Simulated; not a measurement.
**KSrCl3 (model cell, started as cubic perovskite with Sr in the octahedra): from the cell to its phonons**

Wanted: phonon frequencies of KSrCl3 (model cell, started as cubic perovskite with Sr in the octahedra) and what follows from them.

Method: DFT PBEsol, scalar-relativistic, plane waves, PAW; PAW set soft_1.

The structure was built from a prototype and need not be the compound's stable phase.

## (1) The structure

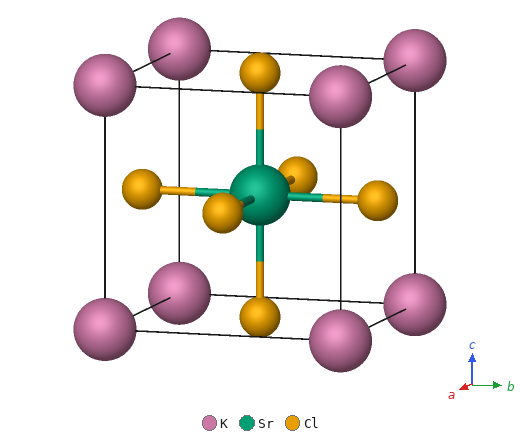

The cell as given, slightly off an axis (potassium pink, strontium teal, chlorine orange). Some periodic images of atoms are drawn too.

## (2) Relaxation

The cell and atoms are relaxed, since residual forces and stress would shift the frequencies.

Input file input.yaml:

```yaml
crystal:
  lattice:
    - [5.8604, 0.0, 0.0]
    - [0.0, 5.8604, 0.0]
    - [0.0, 0.0, 5.8604]
  atoms:
    - { symbol: K, position: [0.0, 0.0, 0.0] }
    - { symbol: Sr, position: [0.5, 0.5, 0.5] }
    - { symbol: Cl, position: [0.5, 0.5, 0.0] }
    - { symbol: Cl, position: [0.5, 0.0, 0.5] }
    - { symbol: Cl, position: [0.0, 0.5, 0.5] }
kpoints:
  mp_grid: { grid: [4, 4, 4] }
hamiltonian:
  xc: pbesol
  pseudopotentials: { kind: paw, paw: { folder: soft_1 }, xc_functional: pbe }
scf:
  occupations: { method: gaussian, width: 0.02 }
output:
  forces: true
  stress: true
  eigenvalues: true
relax:
  adjacent_minimum: "off"
  f_tol: 0.005
  max_steps: 80
  cell: { stress_tol: 0.05 }
```

Started as:

```
$ dft run input.yaml --threads 4 --pin off --max-ram 16384MiB --backend cpu --events-out ev --progress --plain --runs-dir out
```

Numbers of over 12 decimals in the logs are rounded to 6 here.

The log of the run:

```text
Engine: dft, aarch64-unknown-linux-gnu
Pseudopotentials: kind: paw
Pseudopotential: K, paw, valence charge 9, recommended cutoff 420 eV (normal), soft_1/K.paw
Pseudopotential: Sr, paw, valence charge 10, recommended cutoff 420 eV (normal), soft_1/Sr.paw
Pseudopotential: Cl, paw, valence charge 7, recommended cutoff 420 eV (normal), soft_1/Cl.paw
Functional definition: PBEsol
  exchange = pbesol_x
  correlation = pbesol_c
Crystal: 5 atoms, lattice volume = 201.271 Å³
Basis set: ecut = 420 eV, 3887 PW (Γ), exchange–correlation on 80×80×80 points (8 copies of the dense FFT grid, shifted against one another)
Bands: 25, of which v1, the nominal top of the filled ones, is band 20 counted from 1 (19 counted from 0)
Symmetry: 48 space group operations
Space group: Pm-3m (ITA 221), of the structure as read, at distance tolerance 5.9e-5 Å
k-points: 10 of 64
Non-local potential: K, projectors of the file, l = 0: 3, l = 1: 2, l = 2: 2
Non-local potential: Sr, projectors of the file, l = 0: 3, l = 1: 2, l = 2: 2
Non-local potential: Cl, projectors of the file, l = 0: 2, l = 1: 2, l = 2: 1
PAW form: soft (Blöchl's): semilocal exchange-correlation on the pseudo side does not see the compensation charge
PAW frozen core: K, regenerated for the run's functional, and the local potential with it (the file was generated under x = pbe(κ = 0.804, μ = 0.219515), c = pbe(β = 0.066725))
PAW frozen core: Sr, regenerated for the run's functional, and the local potential with it (the file was generated under x = pbe(κ = 0.804, μ = 0.219515), c = pbe(β = 0.066725))
PAW frozen core: Cl, regenerated for the run's functional, and the local potential with it (the file was generated under x = pbe(κ = 0.804, μ = 0.219515), c = pbe(β = 0.066725))
PAW one-centre angular grid: K, 110 points (default); XC on 64 Gauss nodes
PAW one-centre angular grid: Sr, 110 points (default); XC on 64 Gauss nodes
PAW one-centre angular grid: Cl, 110 points (default); XC on 64 Gauss nodes
Initial density: superposition of atomic densities (chi_scale 0.1, normalization cell, long waves kept (reshape's long-wave potential 0.02 eV rms))
Initial wavefunctions: pseudopotential atomic-orbital guess
Functional: x = pbesol(κ = 0.804, μ = 0.123457), c = pbesol(β = 0.046)
SCF iter   1: F=—  HF=-8203.356504 eV  |F-HF|=—  |Δ(HF+E_count)|=         —  Δρ=3.70e-2  dr2=4.91e0  ethr=3.10e-3  ⟨swp⟩=13.0  Hψ=1834  notcnv=0
preconditioner: auto → Resta (q_TF=auto, 2.084 Å⁻¹)  ε∞=3.2  [insulator: Δε(μ)=3.038 eV  Ē_g=8.594 eV  σ=0.020 eV  W_gap=1.00  n_scr=26 (ndim 8)  ℏωp=12.8 eV  f_vac=0.017  D(μ)=0.00/eV (n_scr^D=0)  ε∞_Penn≈3.2]
SCF iter   2: F=—  HF=-8201.647288 eV  |F-HF|=—  |Δ(HF+E_count)|=    1.71e0  Δρ=1.30e-2  dr2=7.97e-1  ethr=3.10e-3  ⟨swp⟩=4.5  Hψ=665  notcnv=0  defer=10
SCF iter   3: F=—  HF=-8201.349205 eV  |F-HF|=—  |Δ(HF+E_count)|=   2.98e-1  Δρ=4.92e-3  dr2=8.78e-2  ethr=1.99e-3  ⟨swp⟩=4.4  Hψ=527  notcnv=0  defer=10
SCF iter   4: F=—  HF=-8201.351745 eV  |F-HF|=—  |Δ(HF+E_count)|=   2.54e-3  Δρ=1.12e-3  dr2=4.58e-3  ethr=2.20e-4  ⟨swp⟩=5.0  Hψ=567  notcnv=0  defer=10
SCF iter   5: F=—  HF=-8201.355694 eV  |F-HF|=—  |Δ(HF+E_count)|=   3.95e-3  Δρ=3.20e-4  dr2=2.87e-4  ethr=1.15e-5  ⟨swp⟩=3.5  Hψ=519  notcnv=0  defer=10
SCF iter   6: F=—  HF=-8201.356493 eV  |F-HF|=—  |Δ(HF+E_count)|=   7.99e-4  Δρ=6.17e-5  dr2=1.83e-5  ethr=7.18e-7  ⟨swp⟩=2.1  Hψ=424  notcnv=0  defer=10
SCF iter   7: F=—  HF=-8201.356643 eV  |F-HF|=—  |Δ(HF+E_count)|=   1.49e-4  Δρ=1.87e-5  dr2=2.75e-6  ethr=4.57e-8  ⟨swp⟩=2.0  Hψ=393  notcnv=0  defer=10
SCF iter   8: F=-8201.356647 eV  HF=-8201.356647 eV  |F-HF|=7.66e-8  |Δ(HF+E_count)|=   4.00e-6  Δρ=3.95e-6  dr2=5.57e-8  ethr=2.50e-10  ⟨swp⟩=16.6  Hψ=1938  notcnv=0
SCF 1 converged in 8 iterations: F = -8201.356647 eV  dr2 = 5.57e-8
  greatest PAW one-centre occupation: 0.986 electrons in one spin orbital (limit 2), on the Sr atom at site 1 (counted from 0), in its partial waves of l = 0
relax step   1: F+E_penalty+E_count = -8201.35664663 eV  Δ(F+E_penalty+E_count) = +0.000e0 eV  max|allowed force component| = 8.336e-30 eV/Å  Δτ_max = 0.0000 Å  P = -2.340 GPa  Ω = 201.271 Å³  (8 SCF iters, dr2 threshold 1.00e-7 eV, accepted)
Crystal: 5 atoms, lattice volume = 188.979 Å³
Basis set: ecut = 420 eV, 3743 PW (Γ), exchange–correlation on 80×80×80 points (8 copies of the dense FFT grid, shifted against one another)
Initial density: handed on by an earlier stage of this run
Initial wavefunctions: those handed on with the density
iter 1 solved again at ethr=5.85e-5 eV; its pass at ethr=3.10e-3 eV (dr2=2.34e-2 eV) is discarded
SCF iter   1: F=—  HF=-8201.518246 eV  |F-HF|=—  |Δ(HF+E_count)|=         —  Δρ=2.20e-3  dr2=2.50e-2  ethr=5.85e-5  ⟨swp⟩=2.5  Hψ=1730  notcnv=0
preconditioner: auto → Resta (q_TF=auto, 2.106 Å⁻¹)  ε∞=2.4  [insulator: Δε(μ)=4.236 eV  Ē_g=13.489 eV  σ=0.020 eV  W_gap=1.00  n_scr=26 (ndim 8)  ℏωp=16.2 eV  f_vac=0.152  D(μ)=0.00/eV (n_scr^D=0)  ε∞_Penn≈2.4]
SCF iter   2: F=—  HF=-8201.509145 eV  |F-HF|=—  |Δ(HF+E_count)|=   9.10e-3  Δρ=1.03e-3  dr2=5.44e-3  ethr=5.85e-5  ⟨swp⟩=3.7  Hψ=443  notcnv=0
SCF iter   3: F=—  HF=-8201.507081 eV  |F-HF|=—  |Δ(HF+E_count)|=   2.06e-3  Δρ=3.55e-4  dr2=3.65e-4  ethr=1.36e-5  ⟨swp⟩=3.6  Hψ=521  notcnv=0
SCF iter   4: F=—  HF=-8201.507208 eV  |F-HF|=—  |Δ(HF+E_count)|=   1.28e-4  Δρ=7.90e-5  dr2=2.10e-5  ethr=9.13e-7  ⟨swp⟩=2.1  Hψ=436  notcnv=0
SCF iter   5: F=—  HF=-8201.507229 eV  |F-HF|=—  |Δ(HF+E_count)|=   2.10e-5  Δρ=2.36e-5  dr2=1.53e-6  ethr=5.25e-8  ⟨swp⟩=3.0  Hψ=454  notcnv=0
SCF iter   6: F=-8201.507233 eV  HF=-8201.507233 eV  |F-HF|=1.23e-7  |Δ(HF+E_count)|=   3.91e-6  Δρ=4.40e-6  dr2=6.74e-8  ethr=1.25e-9  ⟨swp⟩=9.0  Hψ=1352  notcnv=0
SCF 2 converged in 6 iterations: F = -8201.507233 eV  dr2 = 6.74e-8
relax step   2: F+E_penalty+E_count = -8201.50723337 eV  Δ(F+E_penalty+E_count) = -1.506e-1 eV  max|allowed force component| = 1.841e-29 eV/Å  Δτ_max = 0.0000 Å  P = -1.527 GPa  Ω = 188.979 Å³  energy of the carried Pulay correction = +1.728e-4 eV  (6 SCF iters, dr2 threshold 5.00e-7 eV, accepted)
Crystal: 5 atoms, lattice volume = 169.578 Å³
Basis set: ecut = 420 eV, 3287 PW (Γ), exchange–correlation on 80×80×80 points (8 copies of the dense FFT grid, shifted against one another)
iter 1 solved again at ethr=1.51e-4 eV; its pass at ethr=3.10e-3 eV (dr2=6.03e-2 eV) is discarded
SCF iter   1: F=—  HF=-8201.605554 eV  |F-HF|=—  |Δ(HF+E_count)|=         —  Δρ=3.91e-3  dr2=6.81e-2  ethr=1.51e-4  ⟨swp⟩=2.3  Hψ=1701  notcnv=0
preconditioner: auto → Resta (q_TF=auto, 2.145 Å⁻¹)  ε∞=2.6  [insulator: Δε(μ)=4.384 eV  Ē_g=13.678 eV  σ=0.020 eV  W_gap=1.00  n_scr=26 (ndim 8)  ℏωp=17.1 eV  f_vac=0.091  D(μ)=0.00/eV (n_scr^D=0)  ε∞_Penn≈2.6]
SCF iter   2: F=—  HF=-8201.580551 eV  |F-HF|=—  |Δ(HF+E_count)|=   2.50e-2  Δρ=1.91e-3  dr2=1.63e-2  ethr=1.51e-4  ⟨swp⟩=3.7  Hψ=441  notcnv=0
SCF iter   3: F=—  HF=-8201.574448 eV  |F-HF|=—  |Δ(HF+E_count)|=   6.10e-3  Δρ=6.44e-4  dr2=7.88e-4  ethr=4.08e-5  ⟨swp⟩=4.0  Hψ=618  notcnv=0
SCF iter   4: F=—  HF=-8201.574536 eV  |F-HF|=—  |Δ(HF+E_count)|=   8.83e-5  Δρ=1.40e-4  dr2=6.14e-5  ethr=1.97e-6  ⟨swp⟩=2.0  Hψ=475  notcnv=0
SCF iter   5: F=—  HF=-8201.574671 eV  |F-HF|=—  |Δ(HF+E_count)|=   1.35e-4  Δρ=4.37e-5  dr2=4.47e-6  ethr=1.54e-7  ⟨swp⟩=3.0  Hψ=460  notcnv=0
SCF iter   6: F=-8201.574681 eV  HF=-8201.574681 eV  |F-HF|=3.26e-7  |Δ(HF+E_count)|=   9.89e-6  Δρ=8.81e-6  dr2=2.32e-7  ethr=1.25e-9  ⟨swp⟩=10.4  Hψ=1521  notcnv=0
SCF 3 converged in 6 iterations: F = -8201.574681 eV  dr2 = 2.32e-7
  greatest PAW one-centre occupation: 0.987 electrons in one spin orbital (limit 2), on the Sr atom at site 1 (counted from 0), in its partial waves of l = 0
relax step   3: F+E_penalty+E_count = -8201.57468123 eV  Δ(F+E_penalty+E_count) = -6.745e-2 eV  max|allowed force component| = 3.765e-29 eV/Å  Δτ_max = 0.0000 Å  P = +0.643 GPa  Ω = 169.578 Å³  energy of the carried Pulay correction = +4.688e-4 eV  (6 SCF iters, dr2 threshold 5.00e-7 eV, accepted)
[...]
relax step   4: F+E_penalty+E_count = -8201.58337426 eV  Δ(F+E_penalty+E_count) = -8.693e-3 eV  max|allowed force component| = 1.699e-29 eV/Å  Δτ_max = 0.0000 Å  P = -0.093 GPa  Ω = 174.897 Å³  energy of the carried Pulay correction = +3.846e-4 eV  (5 SCF iters, dr2 threshold 5.00e-7 eV, accepted)
[...]
relax step   5: F+E_penalty+E_count = -8201.58359611 eV  Δ(F+E_penalty+E_count) = -2.219e-4 eV  max|allowed force component| = 4.670e-29 eV/Å  Δτ_max = 0.0000 Å  P = +0.001 GPa  Ω = 174.166 Å³  energy of the carried Pulay correction = +3.960e-4 eV  (5 SCF iters, dr2 threshold 2.16e-8 eV, accepted)
Initial wavefunctions: pseudopotential atomic-orbital guess (no wavefunctions were taken with the density)
iter 1 solved again at ethr=2.36e-7 eV; its pass at ethr=3.10e-3 eV (dr2=9.43e-5 eV) is discarded
SCF iter   1: F=—  HF=-8201.583136 eV  |F-HF|=—  |Δ(HF+E_count)|=         —  Δρ=4.69e-5  dr2=4.03e-7  ethr=2.36e-7  ⟨swp⟩=4.4  Hψ=2633  notcnv=0
preconditioner: auto → Resta (q_TF=auto, 2.135 Å⁻¹)  ε∞=2.5  [insulator: Δε(μ)=4.461 eV  Ē_g=13.662 eV  σ=0.020 eV  W_gap=1.00  n_scr=26 (ndim 8)  ℏωp=16.9 eV  f_vac=0.128  D(μ)=0.00/eV (n_scr^D=0)  ε∞_Penn≈2.5]
SCF iter   2: F=—  HF=-8201.583227 eV  |F-HF|=—  |Δ(HF+E_count)|=   9.15e-5  Δρ=2.40e-5  dr2=1.04e-7  ethr=1.01e-9  ⟨swp⟩=2.4  Hψ=481  notcnv=0
SCF iter   3: F=—  HF=-8201.583228 eV  |F-HF|=—  |Δ(HF+E_count)|=   6.21e-7  Δρ=1.65e-6  dr2=2.11e-9  ethr=2.59e-10  ⟨swp⟩=2.0  Hψ=399  notcnv=0
SCF iter   4: F=—  HF=-8201.583228 eV  |F-HF|=—  |Δ(HF+E_count)|=   2.45e-9  Δρ=4.23e-7  dr2=1.75e-10  ethr=5.28e-12  ⟨swp⟩=2.3  Hψ=441  notcnv=0
SCF iter   5: F=-8201.583228 eV  HF=-8201.583228 eV  |F-HF|=5.82e-11  |Δ(HF+E_count)|=  3.31e-10  Δρ=1.21e-7  dr2=3.33e-11  ethr=1.00e-12  ⟨swp⟩=7.3  Hψ=1297  notcnv=0
SCF 6 converged in 5 iterations: F = -8201.583228 eV  dr2 = 3.33e-11
relax step   6: F+E_penalty+E_count = -8201.58322784 eV  Δ(F+E_penalty+E_count) = +3.683e-4 eV  max|allowed force component| = 2.019e-29 eV/Å  Δτ_max = 0.0000 Å  P = +0.001 GPa  Ω = 174.166 Å³  stress off target by 5.12e-4 GPa  SCF on the basis re-selected at this cell (its energy is not comparable with the rows above)  (5 SCF iters)
basis re-selected at this cell: Δ(F+E_penalty+E_count) = +3.683e-4 eV, ΔP = -0.000 GPa vs the last step (what re-selecting the basis moved, of the pressure what is left beyond the Pulay correction that the steps carried, after the strain that the cell walked since its last selection, with what the two solves' SCF thresholds leave and, on support functions, any second-order correction that the steps lacked; it is no m [...]
SCF converged after 5 iterations
Free energy (F): -8201.583228 eV
Harris-Foulkes:  -8201.583228 eV  (|F-HF|=5.82e-11)
Internal energy: -8201.583228 eV  (E = F + TS)
E sigma→0 (E₀):  -8201.583228 eV
Fermi energy:    3.017523 eV
--- Per-component energies (eV) ---
  E_band       = -334.480955
  E_kinetic    = 946.454274
  E_local      = -2315.873867  (includes V_loc(G=0)·N_el)
  E_nonlocal   = 342.979608
  E_hartree    = 721.834062
  E_xc         = -627.667858
  E_vxc        = -668.830882  (∫ρ·V_xc dr)
  E_paw        = -5327.253203  (= ΣΔE_a)
  E_vpaw       = -82.878414  (= ΣTr[D̂ρ^β])
  E_aug_tail   = 0.000304  (compensation charges beyond the density's cutoff)
  E_ewald      = -1942.534077
  E_core_change = 0.477530  (= ΣΔE_core)
  E_smearing   = -0.000000  (= −TS)
  E_closure    = 0.000000  (closes the sum)
  Σ components = -8201.583228   (vs F -8201.583228, Δ=0.00e0)
--- Forces (eV/Å), atoms counted from 1 ---
  atom   1  K     -0.00000000    -0.00000000     0.00000000
  atom   2  Sr    -0.00000000     0.00000000    -0.00000000
  atom   3  Cl    -0.00000000     0.00000000    -0.00000000
  atom   4  Cl     0.00000000    -0.00000000     0.00000000
  atom   5  Cl    -0.00000000     0.00000000     0.00000000
  max |Σ_I F_I| component: 5.13e-29 eV/Å
--- Stress (GPa, compression-positive) ---
        0.000512      -0.000000       0.000000
       -0.000000       0.000512      -0.000000
        0.000000      -0.000000       0.000512
  P = ⅓ Tr σ = 0.0005 GPa (0.005 kbar)
--- Band table (eV; the first three rows and the last of 10) ---
  k-point 0: bands = [... 16 lower, 0.3464, 0.5739, 0.5739, 0.5739, 5.2478, 6.7541, 6.7541, 6.7541, ... 1 higher]
  k-point 1: bands = [... 16 lower, 0.2406, 0.2926, 0.5271, 0.5271, 5.8088, 6.8608, 7.2702, 7.2702, ... 1 higher]
  k-point 2: bands = [... 16 lower, 0.0628, 0.2406, 0.5032, 0.5032, 6.9004, 6.9875, 7.1338, 7.9916, ... 1 higher]
  k-point 9: bands = [... 16 lower, -0.5877, 0.7871, 0.7871, 0.7871, 6.8588, 8.0472, 8.0472, 8.0472, ... 1 higher]
--- Relaxed structure (5 steps of the walk, 5 accepted, 1 SCFs on fresh bases) ---
  F+E_penalty+E_count = -8201.58322784 eV   max|allowed force component| = 2.019e-29 eV/Å   (the final SCF, on the basis selected at the relaxed cell)
  cell:  # Å, volume = 174.1663 Å³
    - [5.584548, 0, 0]
    - [0, 5.584548, 0]
    - [0, 0, 5.584548]
  atoms:
    - { symbol: K, position: [0, 0, 0] }
    - { symbol: Sr, position: [0.500000, 0.500000, 0.500000] }
    - { symbol: Cl, position: [0.500000, 0.500000, 0] }
    - { symbol: Cl, position: [0.500000, 0, 0.500000] }
    - { symbol: Cl, position: [0, 0.500000, 0.500000] }
```

Wall time 5.9 s (4 threads of Arm Neoverse V1, shared host); peak memory 0.45 GiB.

Step by step:

```
step  energy less that of the first step (eV)  largest force component (eV/Å)  pressure (GPa)  volume (Å³)
   1                                   0.0000                          0.0000           -2.34       201.27
   2                                  -0.1506                          0.0000           -1.53       188.98
   3                                  -0.2180                          0.0000            0.64       169.58
   4                                  -0.2267                          0.0000           -0.09       174.90
   5                                  -0.2269                          0.0000            0.00       174.17
  6*                                  -0.2266                          0.0000            0.00       174.17
```

Relaxation steps marked * repeat the geometry before them on a plane-wave basis chosen anew for their cell, so energy and pressure can jump there.

The run keeps the 48 symmetry operations that it works with, so distortions that break them were not tested.

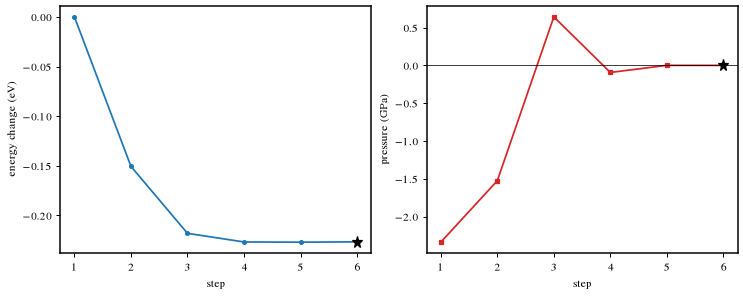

Energy and pressure along the relaxation. Stars mark steps on a basis chosen anew.

```
conventional cell, symmetrised  before  after   change
                         a (Å)   5.860  5.585   -4.7 %
                         b (Å)   5.860  5.585   -4.7 %
                         c (Å)   5.860  5.585   -4.7 %
              volume (Å³/atom)   40.25  34.83  -13.5 %
```

The relaxed structure:

```xyz
5
Lattice="5.5845 0.0000 0.0000 0.0000 5.5845 0.0000 0.0000 0.0000 5.5845" Properties=species:S:1:pos:R:3 pbc="T T T"
K     0.0000    0.0000    0.0000
Sr    2.7923    2.7923    2.7923
Cl    2.7923    2.7923    0.0000
Cl    2.7923    0.0000    2.7923
Cl    0.0000    2.7923    2.7923
```

Numbers from this step:

- pressure: 5.12e-4 GPa
- gap on the k-mesh: 4.461 eV
- volume per atom: 34.83 Å³
- direct gap on mesh: 4.674 eV

In this step the volume went from 40.25 to 34.83 Å³/atom.

## (3) Bringing the structure to rest

The relaxation is repeated from its end on the same settings, as a check that it has come to rest.

input.yaml, as its differences from that of step 2:

```diff
@@ -2,5 +2,5 @@
   lattice:
-    - [5.8604, 0.0, 0.0]
-    - [0.0, 5.8604, 0.0]
-    - [0.0, 0.0, 5.8604]
+    - [5.5845481721, 0.0, 0.0]
+    - [0.0, 5.5845481721, 0.0]
+    - [0.0, 0.0, 5.5845481721]
   atoms:
@@ -22,2 +22,6 @@
   eigenvalues: true
+  write_density: true
+  write_potential: true
+  elf: true
+  volumetric_format: npy
 relax:
```

The log of the run:

```text
[...]
Crystal: 5 atoms, lattice volume = 174.166 Å³
Basis set: ecut = 420 eV, 3407 PW (Γ), exchange–correlation on 80×80×80 points (8 copies of the dense FFT grid, shifted against one another)
Bands: 25, of which v1, the nominal top of the filled ones, is band 20 counted from 1 (19 counted from 0)
Symmetry: 48 space group operations
[...]
k-points: 10 of 64
[...]
--- Relaxed structure (1 steps of the walk, 1 accepted, 1 SCFs on fresh bases) ---
[...]
cell:  # Å, volume = 174.1663 Å³
    - [5.5845481721, 0.0, 0.0]
    - [0.0, 5.5845481721, 0.0]
    - [0.0, 0.0, 5.5845481721]
  atoms:
    - { symbol: K, position: [0.0, 0.0, 0.0] }
    - { symbol: Sr, position: [0.5, 0.5, 0.5] }
    - { symbol: Cl, position: [0.5, 0.5, 0.0] }
    - { symbol: Cl, position: [0.5, 0.0, 0.5] }
    - { symbol: Cl, position: [0.0, 0.5, 0.5] }
[key lines of the parts left out:]
SCF converged after 5 iterations
Free energy (F): -8201.583228 eV
Fermi energy:    3.017528 eV
P = ⅓ Tr σ = 0.0005 GPa (0.005 kbar)
```

It took 2.3 s on 4 threads; peak memory 0.43 GiB.

Little changed from the start: no atom moved by 0.005 Å and no cell edge by 0.1 %.

This step gave:

| Property | Result |
| --- | --- |
| pressure | 5.11e-4 GPa |

In this step the volume went from 34.83 to 34.83 Å³/atom.

## (4) Tight relaxation

Phonons need a cell at rest on their own settings, so the relaxation is repeated with tight tolerances on forces and stress, using the mesh and the filling of the phonon run that follows.

input.yaml, the sections that differ from step 3:

```yaml
scf:
  occupations: { method: fixed }
output:
  forces: true
  stress: true
  eigenvalues: true
relax:
  adjacent_minimum: "off"
  f_tol: 0.001
  max_steps: 60
  cell: { stress_tol: 0.01 }
# crystal, kpoints, hamiltonian: as in step 3
```

The log of the run:

```text
[...]
Crystal: 5 atoms, lattice volume = 174.166 Å³
Basis set: ecut = 420 eV, 3407 PW (Γ), exchange–correlation on 80×80×80 points (8 copies of the dense FFT grid, shifted against one another)
Bands: 25, of which v1, the nominal top of the filled ones, is band 20 counted from 1 (19 counted from 0)
Symmetry: 48 space group operations
[...]
k-points: 10 of 64
[...]
--- Relaxed structure (1 steps of the walk, 1 accepted, 1 SCFs on fresh bases) ---
[...]
cell:  # Å, volume = 174.1663 Å³
    - [5.5845481721, 0.0, 0.0]
    - [0.0, 5.5845481721, 0.0]
    - [0.0, 0.0, 5.5845481721]
  atoms:
    - { symbol: K, position: [0.0, 0.0, 0.0] }
    - { symbol: Sr, position: [0.5, 0.5, 0.5] }
    - { symbol: Cl, position: [0.5, 0.5, 0.0] }
    - { symbol: Cl, position: [0.5, 0.0, 0.5] }
    - { symbol: Cl, position: [0.0, 0.5, 0.5] }
[key lines of the parts left out:]
SCF converged after 7 iterations
Free energy (F): -8201.583228 eV
Fermi energy:    0.787138 eV
P = ⅓ Tr σ = 0.0005 GPa (0.005 kbar)
```

Elapsed: 2.2 s, on 4 threads; peak memory 0.42 GiB; 8 s of CPU time.

Little changed from the start: no atom moved by 0.005 Å and no cell edge by 0.1 %.

Numbers from this step:

```yaml
pressure: 5.12e-4 GPa
```

The forces vanish by symmetry and the pressure is 0.001 GPa, within the tolerances set. The cell now holds 34.83 Å³/atom.

(Continued in part 2 of 3.)

[Logs are printed without paths, hosts, clocks, repeated set-up lines and the standing remarks that a program may print on its own settings, such as how far it seeks lower states.]

[Hosts, paths, dates, database ids (printed as entryN), source tags and the programs' standing remarks are cut or masked in the printed files.]
